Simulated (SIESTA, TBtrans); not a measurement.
# 2 layers of HfN(001) between W(100) leads (relaxed at zero bias, lead layers held): electron transport, first of a series

How does the conductance change along a series of junctions, the first being 2 layers of HfN(001) between W(100) leads (relaxed at zero bias, lead layers held)? The current runs along the third cell vector; the first and last atoms are layers of the leads.

Main program and level: SIESTA 5.4.2 and TBtrans 5.4.2; PBE, numerical atomic orbitals (DZP), PseudoDojo norm-conserving files converted to PSML; Green functions with half-infinite leads, in the first sound run; inputs show where later runs differ.

## Step 1: The structure

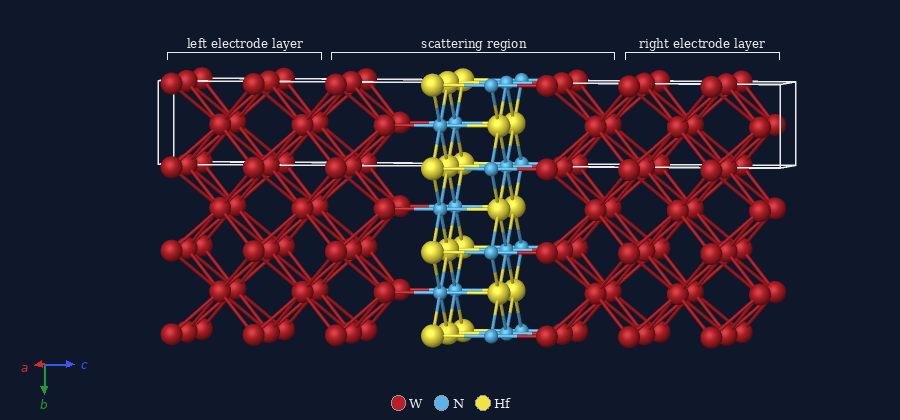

The starting structure, seen from the side, with the c axis across the page (tungsten red, nitrogen blue, hafnium yellow). 2×3×1 cells are drawn. Some periodic images of atoms are drawn too.

The cell holds 16 atoms: 12 W, 2 N and 2 Hf. Its edges and angles: a = 3.180 Å, b = 3.180 Å, c = 24.060 Å, α = 90.0°, β = 90.0°, γ = 90.0°. Regions: left electrode layer, 4 atoms (4 W); scattering region, 8 atoms (4 W, 2 N and 2 Hf); right electrode layer, 4 atoms (4 W). The structure's axis is c.

## Step 2: Relaxing the channel

The cell was put together by a script, and a conductance hangs on how the channel binds, so the channel relaxes first, in a cell of fixed length. The input lists the atoms that are held; the electrode layers are among them, since they must match the electrode run.

RELAX.fdf reads:

```
SystemLabel RELAX
NumberOfAtoms 16
NumberOfSpecies 3
%block ChemicalSpeciesLabel
  1 74 W
  2 7 N
  3 72 Hf
%endblock ChemicalSpeciesLabel
LatticeConstant 1.0 Ang
%block LatticeVectors
  3.180000 0.000000 0.000000
  0.000000 3.180000 0.000000
  0.000000 0.000000 24.060000
%endblock LatticeVectors
AtomicCoordinatesFormat Ang
%block AtomicCoordinatesAndAtomicSpecies
  0.000000 0.000000 0.795000 1
  1.590000 1.590000 2.385000 1
  0.000000 0.000000 3.975000 1
  1.590000 1.590000 5.565000 1
  0.000000 0.000000 7.155000 1
  1.590000 1.590000 8.745000 1
  1.590000 1.590000 10.895000 2
  0.000000 0.000000 10.895000 3
  0.000000 0.000000 13.165000 2
  1.590000 1.590000 13.165000 3
  0.000000 0.000000 15.315000 1
  1.590000 1.590000 16.905000 1
  0.000000 0.000000 18.495000 1
  1.590000 1.590000 20.085000 1
  0.000000 0.000000 21.675000 1
  1.590000 1.590000 23.265000 1
%endblock AtomicCoordinatesAndAtomicSpecies
XC.Functional GGA
XC.Authors PBE
PAO.BasisSize DZP
PAO.EnergyShift 0.01 Ry
PAO.SplitNorm 0.15
Mesh.Cutoff 200 Ry
ElectronicTemperature 1200 K
Spin non-polarized
MaxSCFIterations 100
SCF.MustConverge false
SCF.DM.Tolerance 0.001
SCF.H.Tolerance 0.01 eV
SCF.Mixer.Method Pulay
SCF.Mixer.Weight 0.1
SCF.Mixer.History 8
WriteMullikenPop 1
%block kgrid.MonkhorstPack
  4 0 0 0.0
  0 4 0 0.0
  0 0 1 0.0
%endblock kgrid.MonkhorstPack
Diag.ParallelOverK true
MD.TypeOfRun Broyden
MD.Steps 14
MD.MaxForceTol 0.1 eV/Ang
MD.MaxDispl 0.15 Ang
Geometry.Must.Converge false
WriteForces true
WriteMDXmol true
%block Geometry.Constraints
  atom [1 -- 4]
  atom [13 -- 16]
%endblock Geometry.Constraints
```

Started as:

```
$ OMP_NUM_THREADS=1 mpirun -n 4 siesta RELAX.fdf > rlx0.out
```

Output:

```text
[set-up: chosen lines alone; mixer, timer, moment and ruler lines and repeats of a warning are left out throughout]
                           *  WELCOME TO SIESTA  *
reinit: Reading from file RELAX.fdf
reinit: System Label: RELAX
Semicore shell(s) with  8 electrons included in the valence for W
Semicore shell(s) with  8 electrons included in the valence for Hf
%block PAO.Basis                 # Define Basis set
# WARNING: This information might be incomplete!
W                     5                    # Species label, number of l-shells
 n=5   0   1                         # n, l, Nzeta
   2.777
   1.000
 n=6   0   2                         # n, l, Nzeta
   6.681      4.937
   1.000      1.000
 n=5   1   1                         # n, l, Nzeta
   3.293
   1.000
 n=6   1   1                         # n, l, Nzeta
   6.681
   1.000
 n=5   2   2                         # n, l, Nzeta
   5.647      3.913
   1.000      1.000
N                     2                    # Species label, number of l-shells
 n=2   0   2                         # n, l, Nzeta
   3.944      2.617
   1.000      1.000
 n=2   1   2 P   1                   # n, l, Nzeta, Polarization, NzetaPol
   4.781      3.167
   1.000      1.000
Hf                    5                    # Species label, number of l-shells
 n=5   0   1                         # n, l, Nzeta
   2.943
   1.000
 n=6   0   2                         # n, l, Nzeta
   7.138      5.323
   1.000      1.000
 n=5   1   1                         # n, l, Nzeta
   3.525
   1.000
 n=6   1   1                         # n, l, Nzeta
   7.138
   1.000
 n=5   2   2                         # n, l, Nzeta
   6.615      4.663
   1.000      1.000
%endblock PAO.Basis
siesta: System type = bulk
initatomlists: Number of atoms, orbitals, and projectors:     16   292   464
redata: Spin configuration                          = none
redata: Mesh Cutoff                                 =   200.0000 Ry
redata: Max. number of SCF Iter                     =      100
Total number of electrons:   202.000000
siesta: k-grid: Number of k-points = 11
  [ 1 -- 4 ]
  [ 13 -- 16 ]
                        Begin Broyden opt. move =      0
Attempting to read DM from file... Failed...
InitMesh: MESH = 30 x 30 x 216 = 194400
InitMesh: Mesh cutoff (required, used) =   200.000   222.750 Ry
[...]
iscf     Eharris(eV)        E_KS(eV)     FreeEng(eV)     dDmax    Ef(eV) dHmax(eV)
   scf:    1   -28274.968000   -28365.364678   -28365.573367  1.510819 -2.315353 37.029727
   scf:    2   -24954.663553   -27321.440646   -27321.870702  0.824567 -2.444136212.361335
   scf:    3   -28178.559453   -28378.752839   -28378.972686  0.886510 -2.482429 26.839407
   scf:    4   -28394.437773   -28388.654649   -28388.893408  0.089640 -2.551892 13.071381
   scf:    5   -28394.508210   -28394.352094   -28394.624851  0.096225 -2.698243  7.523884
   scf:    6   -28397.216410   -28396.166678   -28396.449219  0.088241 -2.888229  4.378082
   scf:    7   -28396.889720   -28396.904624   -28397.170778  0.042596 -2.987461  2.145917
   scf:    8   -28396.740303   -28396.948779   -28397.210301  0.043773 -3.115464  3.216439
   scf:    9   -28395.368471   -28396.771772   -28397.053213  0.035374 -3.110099  4.448899
   scf:   10   -28397.161328   -28397.177883   -28397.448305  0.023640 -3.116969  0.270018
   scf:   11   -28397.178908   -28397.179169   -28397.449556  0.002099 -3.116167  0.152550
   scf:   12   -28397.178700   -28397.179532   -28397.450340  0.003213 -3.117201  0.144295
[... further lines left out ...]
   scf:    3   -28398.499913   -28397.670620   -28397.869497  0.215765 -3.108059  0.964936
   scf:    4   -28397.640765   -28397.690499   -28397.892095  0.010935 -3.108916  1.010764
   scf:    5   -28397.665982   -28397.700871   -28397.903028  0.005316 -3.107077  0.973627
   scf:    6   -28397.734541   -28397.732244   -28397.934329  0.005825 -3.102736  0.287843
   scf:    7   -28397.749283   -28397.742905   -28397.944726  0.006851 -3.104206  0.098037
   scf:    8   -28397.744849   -28397.744352   -28397.946371  0.003466 -3.103804  0.087114
   scf:    9   -28397.744596   -28397.744512   -28397.946563  0.000435 -3.103540  0.053570
   scf:   10   -28397.744774   -28397.744671   -28397.946715  0.000735 -3.103211  0.032083
   scf:   11   -28397.744892   -28397.744786   -28397.946814  0.001006 -3.103006  0.020956
   scf:   12   -28397.744903   -28397.744849   -28397.946868  0.001041 -3.102842  0.010709
   scf:   13   -28397.744904   -28397.744879   -28397.946885  0.000634 -3.102712  0.003200
SCF Convergence by DM+H criterion
max |DM_out - DM_in|         :     0.0006342952
max |H_out - H_in|      (eV) :     0.0031997383
SCF cycle converged after 13 iterations
[...]
siesta: E_KS(eV) =           -28397.7449
[...]
Max    0.914216    constrained
[...]
Begin Broyden opt. move =      3
[...]
InitMesh: MESH = 30 x 30 x 216 = 194400
InitMesh: Mesh cutoff (required, used) =   200.000   222.750 Ry
[...]
iscf     Eharris(eV)        E_KS(eV)     FreeEng(eV)     dDmax    Ef(eV) dHmax(eV)
   scf:    1   -28386.507968   -28393.879448   -28394.110180  0.070697 -3.183015 13.161071
   scf:    2    88005.477796    10260.492140    10260.254508  7.150754 -3.313374**********
   scf:    3   -28429.858421   -28397.247346   -28397.451027  7.148019 -3.162882  5.255960
   scf:    4   -28397.477246   -28397.365909   -28397.568130  0.003608 -3.159443  4.625253
   scf:    5   -28397.738298   -28397.586388   -28397.785280  0.007068 -3.152108  3.411526
   scf:    6   -28397.806564   -28397.718987   -28397.915749  0.004363 -3.147506  2.205007
   scf:    7   -28397.844907   -28397.819487   -28398.012588  0.011334 -3.136418  0.225321
   scf:    8   -28397.771137   -28397.807507   -28397.998851  0.006702 -3.130392  0.913670
   scf:    9   -28397.822572   -28397.815891   -28398.007695  0.001681 -3.132278  0.612250
   scf:   10   -28397.821582   -28397.822132   -28398.014915  0.003277 -3.136089  0.016760
   scf:   11   -28397.822099   -28397.822126   -28398.014957  0.000766 -3.136432  0.014941
   scf:   12   -28397.822198   -28397.822164   -28398.014971  0.000251 -3.136496  0.011776
   scf:   13   -28397.822171   -28397.822169   -28398.014988  0.000693 -3.136819  0.004796
SCF Convergence by DM+H criterion
max |DM_out - DM_in|         :     0.0006927719
max |H_out - H_in|      (eV) :     0.0047955241
SCF cycle converged after 13 iterations
[...]
siesta: E_KS(eV) =           -28397.8222
[...]
Max    0.080043    constrained
[...]
outcoor: Relaxed atomic coordinates (Ang):
[...]
siesta: Final energy (eV):
siesta:  Band Struct. =   -6147.769004
siesta:       Kinetic =    7785.308272
siesta:       Hartree =    3951.972568
siesta:         Edftu =       0.000000
siesta:       Eso     =       0.000000
siesta:    Ext. field =       0.000000
siesta:         Exch. =   -5918.108345
siesta:         Corr. =    -431.750585
siesta:     Bulk bias =       0.000000
siesta:   Exch.-corr. =   -6349.858930
siesta:  Ion-electron =  -17433.870289
siesta:       Ion-ion =  -16351.373789
siesta:       Ekinion =       0.000000
siesta: D3 dispersion =       0.000000
siesta:         Total =  -28397.822169
siesta:         Fermi =      -3.136819
siesta: Atomic forces (eV/Ang):
siesta:      1   -0.000000   -0.000000   -0.098905
siesta:      2    0.000000    0.000000    0.082360
siesta:      3   -0.000000   -0.000000    0.169356
siesta:      4    0.000000    0.000000    0.346166
siesta:      5    0.000000    0.000000    0.060929
siesta:      6   -0.000000   -0.000000   -0.079855
siesta:      7    0.000000   -0.000000    0.030467
siesta:      8   -0.000000    0.000000   -0.066963
siesta:      9   -0.000000    0.000000   -0.030537
siesta:     10   -0.000000   -0.000000    0.066650
siesta:     11    0.000000   -0.000000    0.080043
siesta:     12   -0.000000    0.000000   -0.061197
siesta:     13   -0.000000   -0.000000   -0.346139
siesta:     14    0.000000    0.000000   -0.169184
siesta:     15   -0.000000   -0.000000   -0.082257
siesta:     16    0.000000    0.000000    0.099036
siesta: ----------------------------------------
siesta:    Tot    0.000000    0.000000   -0.000030
[...]
WARNING: BASIS_ENTHALPY and BASIS_HARRIS_ENTHALPY files are deprecated. They will be removed in future releases.
[...]
Mulliken Atomic Populations:
Atom #   charge [q] valence [e]  Species
     1    -0.002182   14.002182  W
     2    -0.000001   14.000001  W
     3    -0.010147   14.010147  W
     4    -0.003230   14.003230  W
     5     0.039838   13.960162  W
     6     0.225812   13.774188  W
     7    -0.786918    5.786918  N
     8     0.536848   11.463152  Hf
     9    -0.786919    5.786919  N
    10     0.536828   11.463172  Hf
    11     0.225806   13.774194  W
    12     0.039837   13.960163  W
    13    -0.003242   14.003242  W
    14    -0.010149   14.010149  W
    15     0.000002   13.999998  W
    16    -0.002185   14.002185  W
--------------------
 Total     0.000000
[...]
Job completed
Job completed
```

Elapsed: 70 s, on 4 MPI ranks of Arm Neoverse V1, shared host; peak memory 1 GiB.

Step by step:

```tsv
step	energy less that of the first step (eV)
1	0.0000
2	-0.2316
3	-0.5639
```

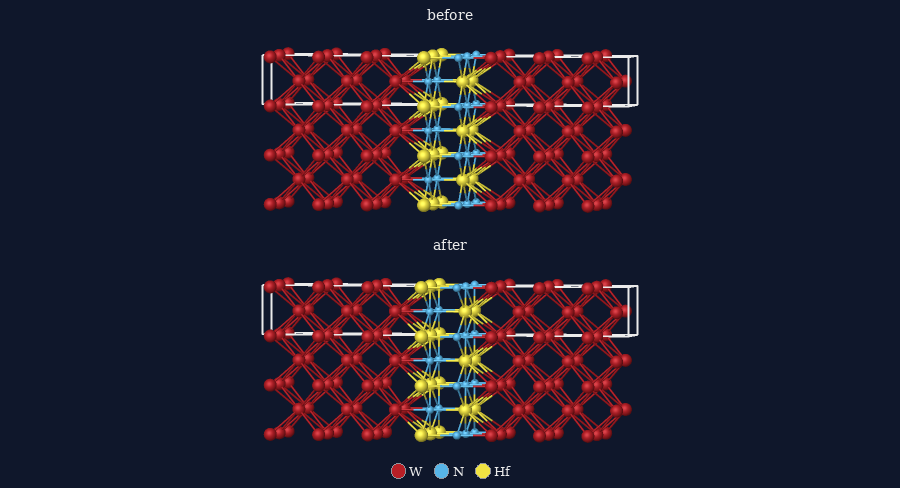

The structure before and after the relaxation, drawn at the same scale.

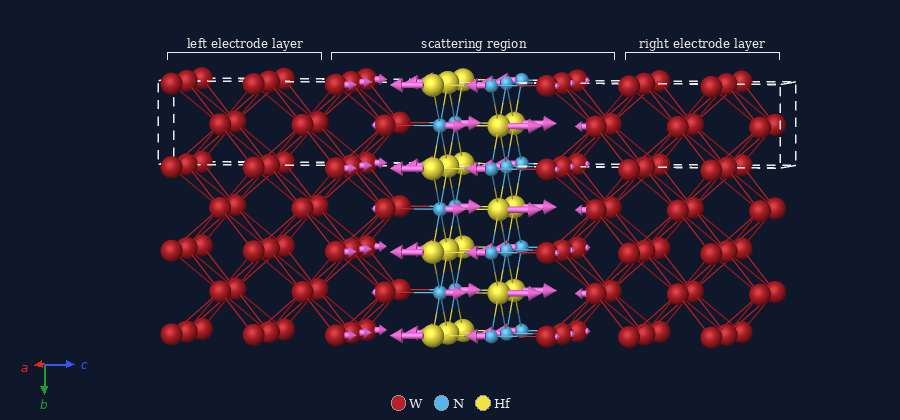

Displacements in the relaxation, exaggerated; the longest in the cell stands for 0.16 Å. 2×3×1 cells are drawn. Some periodic images of atoms are drawn too.

The atoms that moved most (Å):

```tsv
atom	dx	dy	dz	length
Hf10	0.000	0.000	0.164	0.164
Hf8	0.000	0.000	-0.164	0.164
N9	0.000	0.000	-0.100	0.100
N7	0.000	0.000	0.100	0.100
W5	0.000	0.000	0.058	0.058
W12	0.000	0.000	-0.058	0.058
W6	0.000	0.000	-0.020	0.020
W11	0.000	0.000	0.020	0.020
```

Final coordinates:

```xyz
16
Lattice="3.1800 0.0000 0.0000 0.0000 3.1800 0.0000 0.0000 0.0000 24.0600" Properties=species:S:1:pos:R:3 pbc="T T T"
W     0.0000    0.0000    0.7950
W     1.5900    1.5900    2.3850
W     0.0000    0.0000    3.9750
W     1.5900    1.5900    5.5650
W     0.0000    0.0000    7.2126
W     1.5900    1.5900    8.7251
N     1.5900    1.5900   10.9948
Hf    0.0000    0.0000   10.7314
N     0.0000    0.0000   13.0652
Hf    1.5900    1.5900   13.3287
W     0.0000    0.0000   15.3349
W     1.5900    1.5900   16.8474
W     0.0000    0.0000   18.4950
W     1.5900    1.5900   20.0850
W     0.0000    0.0000   21.6750
W     1.5900    1.5900   23.2650
```

This step gave:

| Quantity | Value |
| --- | --- |
| free energy | -28398.0150 eV |
| Fermi energy | -3.137 eV |
| orbitals | 292 |
| largest force component on a free atom | 0.08004 eV/Å |
| geometry steps | 4 |

The path lists 3 of the run's 4 geometries; the energy of the last one is missing from the table. From the first geometry to the last the energy changes by -0.641 eV.

## Step 3: Bulk run of the lead

This step: PBE, numerical atomic orbitals (DZP), PseudoDojo norm-conserving files converted to PSML; periodic bulk run (SIESTA 5.4.2).

System of this step: principal layer of the lead. The cell holds 4 atoms: 4 W. Cell: a = 3.180 Å, b = 3.180 Å, c = 6.360 Å, α = 90.0°, β = 90.0°, γ = 90.0°. The structure's axis is c.

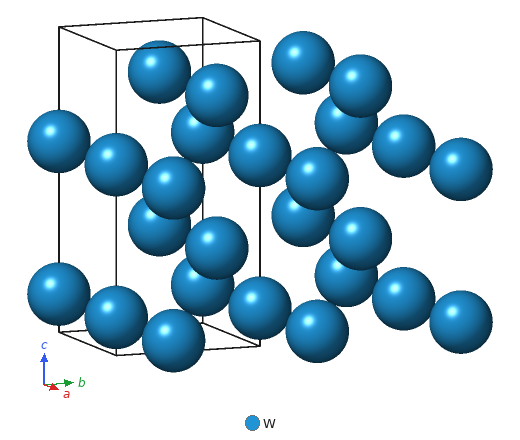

The cell of this step (tungsten blue). 2×2×1 cells are drawn. Some periodic images of atoms are drawn too.

The half-infinite leads enter through self-energies, which come from the Hamiltonian of one bulk principal layer. This run also gives the lead's Fermi level, to which the junction is matched.

ELEC.fdf reads:

```
SystemLabel ELEC
NumberOfAtoms 4
NumberOfSpecies 3
%block ChemicalSpeciesLabel
  1 74 W
  2 7 N
  3 72 Hf
%endblock ChemicalSpeciesLabel
LatticeConstant 1.0 Ang
%block LatticeVectors
  3.180000 0.000000 0.000000
  0.000000 3.180000 0.000000
  0.000000 0.000000 6.360000
%endblock LatticeVectors
AtomicCoordinatesFormat Ang
%block AtomicCoordinatesAndAtomicSpecies
  0.000000 0.000000 0.795000 1
  1.590000 1.590000 2.385000 1
  0.000000 0.000000 3.975000 1
  1.590000 1.590000 5.565000 1
%endblock AtomicCoordinatesAndAtomicSpecies
XC.Functional GGA
XC.Authors PBE
PAO.BasisSize DZP
PAO.EnergyShift 0.01 Ry
PAO.SplitNorm 0.15
Mesh.Cutoff 300 Ry
ElectronicTemperature 300 K
Spin non-polarized
MaxSCFIterations 200
SCF.MustConverge true
SCF.DM.Tolerance 0.0001
SCF.H.Tolerance 0.001 eV
SCF.Mixer.Method Pulay
SCF.Mixer.Weight 0.05
SCF.Mixer.History 10
WriteMullikenPop 1
%block kgrid.MonkhorstPack
  8 0 0 0.0
  0 8 0 0.0
  0 0 16 0.0
%endblock kgrid.MonkhorstPack
Diag.ParallelOverK true
TS.HS.Save true
TS.DE.Save true
```

Started as:

```
$ OMP_NUM_THREADS=1 mpirun -n 4 siesta ELEC.fdf > s0.lead.out
```

Output:

```text
[set-up: chosen lines alone; mixer, timer, moment and ruler lines and repeats of a warning are left out throughout]
                           *  WELCOME TO SIESTA  *
reinit: Reading from file ELEC.fdf
reinit: System Label: ELEC
Semicore shell(s) with  8 electrons included in the valence for W
Semicore shell(s) with  8 electrons included in the valence for Hf
%block PAO.Basis                 # Define Basis set
# WARNING: This information might be incomplete!
W                     5                    # Species label, number of l-shells
 n=5   0   1                         # n, l, Nzeta
   2.777
   1.000
 n=6   0   2                         # n, l, Nzeta
   6.681      4.937
   1.000      1.000
 n=5   1   1                         # n, l, Nzeta
   3.293
   1.000
 n=6   1   1                         # n, l, Nzeta
   6.681
   1.000
 n=5   2   2                         # n, l, Nzeta
   5.647      3.913
   1.000      1.000
N                     2                    # Species label, number of l-shells
 n=2   0   2                         # n, l, Nzeta
   3.944      2.617
   1.000      1.000
 n=2   1   2 P   1                   # n, l, Nzeta, Polarization, NzetaPol
   4.781      3.167
   1.000      1.000
Hf                    5                    # Species label, number of l-shells
 n=5   0   1                         # n, l, Nzeta
   2.943
   1.000
 n=6   0   2                         # n, l, Nzeta
   7.138      5.323
   1.000      1.000
 n=5   1   1                         # n, l, Nzeta
   3.525
   1.000
 n=6   1   1                         # n, l, Nzeta
   7.138
   1.000
 n=5   2   2                         # n, l, Nzeta
   6.615      4.663
   1.000      1.000
%endblock PAO.Basis
siesta: System type = bulk
initatomlists: Number of atoms, orbitals, and projectors:      4    76   128
redata: Spin configuration                          = none
redata: Mesh Cutoff                                 =   300.0000 Ry
redata: Max. number of SCF Iter                     =      200
Total number of electrons:    56.000000
siesta: k-grid: Number of k-points = 552
Attempting to read DM from file... Failed...
InitMesh: MESH = 36 x 36 x 72 = 93312
InitMesh: Mesh cutoff (required, used) =   300.000   354.203 Ry
[...]
iscf     Eharris(eV)        E_KS(eV)     FreeEng(eV)     dDmax    Ef(eV) dHmax(eV)
   scf:    1    -8237.980318    -8250.429054    -8250.434503  1.042018 -1.916821  5.310573
   scf:    2    -8251.131238    -8250.782731    -8250.788325  0.024526 -1.990809  4.900711
   scf:    3    -8254.076432    -8252.821178    -8252.827722  0.252686 -2.903565  0.051881
   scf:    4    -8252.821133    -8252.821765    -8252.828299  0.008638 -2.871505  0.130220
   scf:    5    -8252.823413    -8252.822672    -8252.829188  0.009992 -2.898932  0.016207
   scf:    6    -8252.822678    -8252.822675    -8252.829191  0.000231 -2.899549  0.014236
   scf:    7    -8252.822702    -8252.822692    -8252.829206  0.000664 -2.903744  0.000433
mix: Pulay -- inversion failed, > SVD [rank/size] 3 / 6
   scf:    8    -8252.822692    -8252.822692    -8252.829206  0.000024 -2.903667  0.000176
SCF Convergence by DM+H criterion
max |DM_out - DM_in|         :     0.0000240705
max |H_out - H_in|      (eV) :     0.0001758656
SCF cycle converged after 8 iterations
[...]
siesta: E_KS(eV) =            -8252.8227
[...]
Max    0.000000    constrained
[...]
siesta: Final energy (eV):
siesta:  Band Struct. =   -1764.155990
siesta:       Kinetic =    2203.807089
siesta:       Hartree =     878.227386
siesta:         Edftu =       0.000000
siesta:       Eso     =       0.000000
siesta:    Ext. field =       0.000000
siesta:         Exch. =   -1679.857785
siesta:         Corr. =    -122.058382
siesta:     Bulk bias =       0.000000
siesta:   Exch.-corr. =   -1801.916167
siesta:  Ion-electron =   -4484.755586
siesta:       Ion-ion =   -5048.185414
siesta:       Ekinion =       0.000000
siesta: D3 dispersion =       0.000000
siesta:         Total =   -8252.822692
siesta:         Fermi =      -2.903667
[...]
WARNING: BASIS_ENTHALPY and BASIS_HARRIS_ENTHALPY files are deprecated. They will be removed in future releases.
[...]
Mulliken Atomic Populations:
Atom #   charge [q] valence [e]  Species
     1    -0.000000   14.000000  W
     2    -0.000000   14.000000  W
     3     0.000000   14.000000  W
     4     0.000000   14.000000  W
--------------------
 Total     0.000000
[...]
Job completed
Job completed
```

The job ended after 15 s (4 MPI ranks; peak memory 0.78 GiB).

This step gave:

```yaml
free_energy: -8252.8292 eV
fermi_energy: -2.904 eV
orbitals: 76
largest_coupling_past_the_next_principal_layer: 0 eV
```

SIESTA lists orbital radii in bohr. The longest on the lead's atoms, 6.68 bohr, is 3.54 Å, so two such orbitals overlap up to 7.07 Å; the nearest atoms of layers two apart are 8.26 Å apart. The projectors of the pseudopotentials let the Hamiltonian reach a little farther than the overlap.

The open system couples each principal layer to its neighbours alone. The stored Hamiltonian has no element past the next layer.

(Part 1 of 4 ends here.)

[Logs are printed without paths, hosts, clocks, repeated set-up lines and the standing remarks that a program may print on its own settings, such as how far it seeks lower states.]

[Hosts, paths, dates, database ids (printed as entryN), source tags and the programs' standing remarks are cut or masked in the printed files.]

[The hand estimate by Mott's formula is printed only where it lies within 25 % of the full integral.]
